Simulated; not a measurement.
# Work function of Na(111): what the settings cost and change, part 2 of 2

How far do functional and pseudopotentials move the work function of Na(111), and at what cost?

Plane-wave DFT, PBE, built-in PAW (the session's first sound run).

So far, work function, upper face (eV): step 2 (slab, setting PBE, built-in PAW (420 eV)) 2.58; step 4 (PBEsol) 2.59; step 5 (RPBE) 2.51; step 6 (r2SCAN) 2.55; step 8 (PBE norm-conserving) 2.58.

### 9. Slab

This step: plane-wave DFT, LDA, norm-conserving.

input.yaml reads:

```yaml
crystal:
  lattice:
    - [5.9821233688, 0.0, 0.0]
    - [2.9910616844, 5.180670806, 0.0]
    - [0.0, 0.0, 30.2109581934]
  atoms:
    - { symbol: Na, position: [0.6666666667, 0.6666666667, 0.2979051489] }
    - { symbol: Na, position: [0.0, 0.0, 0.3383241191] }
    - { symbol: Na, position: [0.3333333333, 0.3333333333, 0.3787430894] }
    - { symbol: Na, position: [0.6666666667, 0.6666666667, 0.4191620596] }
    - { symbol: Na, position: [0.0, 0.0, 0.4595810298] }
    - { symbol: Na, position: [0.3333333333, 0.3333333333, 0.5] }
    - { symbol: Na, position: [0.6666666667, 0.6666666667, 0.5404189702] }
    - { symbol: Na, position: [0.0, 0.0, 0.5808379404] }
    - { symbol: Na, position: [0.3333333333, 0.3333333333, 0.6212569106] }
    - { symbol: Na, position: [0.6666666667, 0.6666666667, 0.6616758809] }
    - { symbol: Na, position: [0.0, 0.0, 0.7020948511] }
kpoints:
  mp_grid: { grid: [8, 8, 1] }
hamiltonian:
  xc: lda
  pseudopotentials: { kind: nc }
scf:
  occupations: { method: fermi_dirac, width: 0.1 }
  convergence: { dr2_threshold: 1.0e-09 }
efield:
  axis: 3
  dipole_correction: true
  ramp_position: 0.97
  ramp_width: 0.06
output:
  write_potential: true
  write_density: true
  volumetric_format: npy
```

On the command line:

```console
dft run input.yaml --threads 2 --pin off --max-ram 3072MiB --backend cpu --events-out ev --progress --plain --runs-dir out
```

Numbers of over 12 decimals in the logs are rounded to 6 here.

What it wrote:

```text
[...]
Crystal: 11 atoms, lattice volume = 936.280 Å³
Basis set: ecut = 1197.300995 eV, 88047 PW (Γ)
Bands: 61, of which v1, the nominal top of the filled ones, is band 50 counted from 1 (49 counted from 0)
Symmetry: 6 space group operations
k-points: 10 of 64 (time reversal used)
[...]
k-point 1: bands = [... 46 lower, -2.5801, -1.6374, -0.6304, 0.3264, 0.3537, 0.7809, 0.8116, 1.1908, ... 7 higher]
  k-point 2: bands = [... 46 lower, -2.3174, -1.3812, -0.7500, -0.3925, -0.2689, 0.4096, 0.4291, 0.5887, ... 7 higher]
  k-point 9: bands = [... 46 lower, -1.8039, -1.7041, -1.5240, -1.1184, -1.0314, -0.9353, -0.3123, -0.1064, ... 7 higher]
[key lines of the parts left out:]
SCF converged after 10 iterations
Free energy (F): -13652.343573 eV
Fermi energy:    -0.816116 eV
Dipole field:    D = -0.000000 V/Å  (p = -0.000000 e·Å, saw-weighted, corrected)
Work function:   Φ+ = 2.7005 eV   Φ− = 2.7005 eV
```

Wall time 7 min (2 threads of Arm Neoverse N1, shared host); peak memory 2.8 GiB; 9.4 min of CPU time.

The work function is 2.700 eV, +0.119 eV from the run “PBE, built-in PAW (420 eV)”, at 4.3 times its CPU time.

### 10. Slab, setting PBE, all layers relaxed

This step: plane-wave DFT, PBE, built-in PAW.

input.yaml, as its differences from that of step 9:

```diff
@@ -20,4 +20,3 @@
 hamiltonian:
-  xc: lda
-  pseudopotentials: { kind: nc }
+  xc: pbe
 scf:
@@ -30,2 +29,5 @@
   ramp_width: 0.06
+relax:
+  f_tol: 0.01
+  max_steps: 40
 output:
```

What it wrote:

```text
[...]
Crystal: 11 atoms, lattice volume = 936.280 Å³
Basis set: ecut = 420 eV, 18149 PW (Γ), exchange–correlation on 80×80×432 points (8 copies of the dense FFT grid, shifted against one another)
Bands: 61, of which v1, the nominal top of the filled ones, is band 50 counted from 1 (49 counted from 0)
Symmetry: 6 space group operations
[...]
- { symbol: Na, position: [5.128812581895801e-19, 0, 0.460953] }
    - { symbol: Na, position: [0.333333, 0.333333, 0.500000] }
    - { symbol: Na, position: [0.666667, 0.666667, 0.539047] }
    - { symbol: Na, position: [-3.680650685806514e-19, 0, 0.579853] }
    - { symbol: Na, position: [0.333333, 0.333333, 0.624763] }
    - { symbol: Na, position: [0.666667, 0.666667, 0.656122] }
    - { symbol: Na, position: [-2.736598798230979e-18, 0, 0.694774] }
[key lines of the parts left out:]
SCF converged after 6 iterations
Free energy (F): -16349.721954 eV
Fermi energy:    -0.670240 eV
Dipole field:    D = 0.000000 V/Å  (p = 0.000001 e·Å, saw-weighted, corrected)
Work function:   Φ+ = 2.6109 eV   Φ− = 2.6109 eV
```

Wall time 3.9 min (2 threads); peak memory 1.1 GiB.

The relaxation took 5 steps and lowered the energy by 0.036 eV; the largest force on the free atoms ends at 0.0035 eV/Å.

The work function is 2.611 eV, +0.029 eV from the run “PBE, built-in PAW (420 eV)”, at 2.9 times its CPU time.

### 11. Comparing the runs

Times are for 2 threads of Arm Neoverse N1, shared host. The series side by side:

```csv
no.,setting,"work function, upper face (eV)",time,memory (GiB)
1,"PBE, built-in PAW (420 eV)",2.582,74 s,1.2
2,"LDA, built-in PAW (420 eV)",2.701,77 s,1.2
3,"PBEsol, built-in PAW (420 eV)",2.590,81 s,1.2
4,"RPBE, built-in PAW (420 eV)",2.512,80 s,1.2
5,"r2SCAN, built-in PAW (500 eV)",2.554,2.8 min,2.5
6,"PBE, norm-conserving (1197 eV)",2.581,9.2 min,2.9
7,"LDA, norm-conserving (1197 eV)",2.700,7 min,2.8
8,"PBE, all layers relaxed",2.611,3.9 min,1.1
```

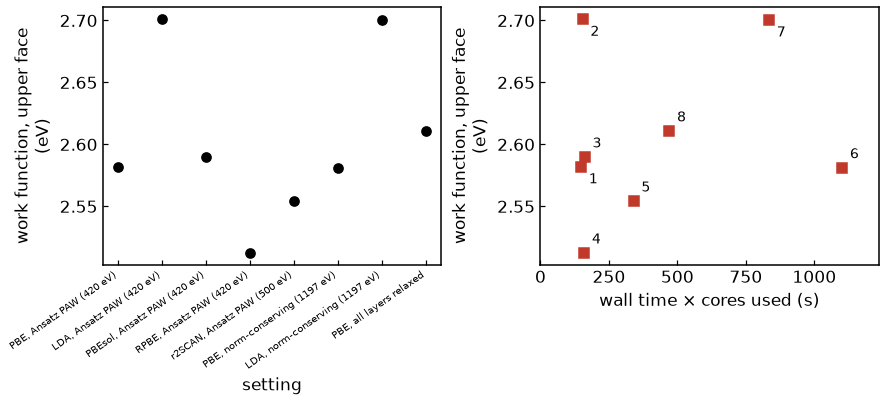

The series as plots; the last panel sets the first result against cost, with the runs numbered as in the table.

### 12. A changed input

An input spoilt on purpose, to show how the run answers: it repeats the earlier run “PBE, built-in PAW (420 eV)” with scf.occupations from method: fermi_dirac, width: 0.1 to method: methfessel_paxton, width: 2.0, and scf.max_iter set to 80; its output block differs too.

input.yaml, as its differences from that of step 10:

```diff
@@ -22,4 +22,5 @@
 scf:
-  occupations: { method: fermi_dirac, width: 0.1 }
+  occupations: { method: methfessel_paxton, width: 2.0 }
   convergence: { dr2_threshold: 1.0e-09 }
+  max_iter: 80
 efield:
@@ -29,5 +30,2 @@
   ramp_width: 0.06
-relax:
-  f_tol: 0.01
-  max_steps: 40
 output:
```

What it wrote:

```text
band count auto-derived: 128 (N_el = 99.0; filled up to band 50; 61 by the electrons, moments and atoms)
[...]
Crystal: 11 atoms, lattice volume = 936.280 Å³
Basis set: ecut = 420 eV, 18149 PW (Γ)
Bands: 128, of which v1, the nominal top of the filled ones, is band 50 counted from 1 (49 counted from 0)
Symmetry: 6 space group operations
k-points: 10 of 64 (time reversal used)
[...]
SCF iter   1: F=—  HF=-16349.600171 eV  |F-HF|=—  |Δ(HF+E_count)|=         —  Δρ=1.12e-3  dr2=2.03e-1  ethr=1.77e-3  p=0.000 e·Å  D=3.85e-14 V/Å  ΔV_dip=-0.00 eV  dr2_dipole=8.62e-9  V_vac-E_F(+/−)=2.37/2.37 eV  ⟨swp⟩=15.2  Hψ=9097  notcnv=0
[...]
SCF iter  21: F=-16349.532575 eV  HF=-16349.532575 eV  |F-HF|=1.27e-11  |Δ(HF+E_count)|=  3.89e-10  S|Δr|=    0.00e0  Δρ=6.76e-8  dr2=3.87e-11  ethr=1.01e-12  p=-0.000 e·Å  D=-1.78e-6 V/Å  ΔV_dip=0.00 eV  dr2_dipole=1.32e-12  V_vac-E_F(+/−)=0.98/0.96 eV  ⟨swp⟩=17.5  Hψ=4953  notcnv=0
WARN: efield: at this solve's end the planar-averaged density reaches -4.63e-4 e/Å³ inside the ramp window [0.9369, 0.0631] (bound 1e-5 e/Å³); the window's nearer edge stands 7.09 Å from this solve's nearest atom along the axis. Its work functions, free energy, forces, stress, dipole, levels and responses can be off, and this figure does not tell by how much. The cell may have no vacuum along `efield.axis`. A short vacuum, a low `basis.ecutwfc` or `basis.ecutrho_ratio` and negative occupations (`scf.occupations.method`) can put density there. See the manual's quickstart, § The vacuum guard
SCF 1 converged in 21 iterations: F = -16349.532575 eV  dr2 = 3.87e-11
[...]
SCF converged after 21 iterations
Stability not checked: this state was not tested for a lower state beside it, because cold or Methfessel-Paxton smearing, or corrected tetrahedra, fill the levels in a way that the test cannot read (fill_not_monotonic; see scf.lower_state_search)
Free energy (F): -16349.532575 eV
[...]
Internal energy: -16349.908340 eV  (E = F + TS)
E sigma→0 (E₀):  -16349.626516 eV
Entropy (-TS):   0.375765 eV (34.160 meV/atom)
Fermi energy:    -0.158832 eV
Step filling:    the computed levels leave a gap of 0.0526 eV = 0.0 smearing widths at the electron count; against every level under it full and every level over it empty, smearing changes F+E_penalty+E_count by +146.076 meV and its σ→0 estimate by +52.135 meV
Dipole field:    D = -0.000002 V/Å  (p = -0.000013 e·Å, saw-weighted, corrected)
Work function:   Φ+ = 0.9754 eV (in doubt: plateau slope 1.7e-1 eV/Å)   Φ− = 0.9576 eV (in doubt: plateau slope 1.6e-1 eV/Å)
[...]
Vacuum region:   at the solve's end the planar-averaged density reaches -4.63e-4 e/Å³ inside the ramp window [0.9369, 0.0631] (bound 1e-5 e/Å³)
[...]
--- Band table (eV; the first three rows and the last of 10) ---
  k-point 0: bands = [... 46 lower, -2.0102, -1.0923, -0.1439, 0.7645, 1.0704, 1.7613, 1.9186, 2.0024, ... 74 higher]
  k-point 1: bands = [... 46 lower, -1.9222, -1.0059, -0.0594, 0.8458, 0.9938, 1.1574, 1.4367, 1.4556, ... 74 higher]
  k-point 2: bands = [... 46 lower, -1.6593, -0.7490, -0.0826, 0.1880, 0.3827, 1.0530, 1.0580, 1.1196, ... 74 higher]
  k-point 9: bands = [... 46 lower, -1.1384, -1.0405, -0.8552, -0.4573, -0.3660, -0.2795, 0.3401, 0.5359, ... 74 higher]
```

Run time: 5.2 min. Hardware: 2 threads; peak memory 2.2 GiB; 8.7 min of CPU time.

```
                      quantity  this run  earlier run  difference
work function, upper face (eV)    0.9754        2.582        -1.6
```

It moves by -1.61 eV.

With this change the program also warns of density in the ramp of the sawtooth; these numbers are not the system's.

### 13. Summary of results

- work function, PBE, built-in PAW (420 eV): 2.582 eV
- work function, LDA, built-in PAW (420 eV): 2.701 eV
- work function, RPBE, built-in PAW (420 eV): 2.512 eV
- work function, r2SCAN, built-in PAW (500 eV): 2.554 eV
- work function, PBE, all layers relaxed: 2.611 eV

PBE on the default files gives 2.58 eV, and the settings tried spread the value from 2.51 to 2.70 eV. At one geometry LDA lies 0.12 eV above PBE. The choice of pseudopotentials moves the PBE value by 0.001 eV. Relaxing the layers changes it by +0.029 eV. The ladder's slabs use the tabulated experimental lattice constant (two decimals; a low-temperature value for the alkali metals).

[Logs are printed without paths, hosts, clocks, repeated set-up lines and the standing remarks that a program may print on its own settings, such as how far it seeks lower states.]

[Hosts, paths, dates, database ids (printed as entryN), source tags and the programs' standing remarks are cut or masked in the printed files.]

[Maps of the electrostatic potential energy from the program leave out the sawtooth potential of an applied field or a dipole correction, so their vacuum need not be flat; planar profiles and work functions include it.]
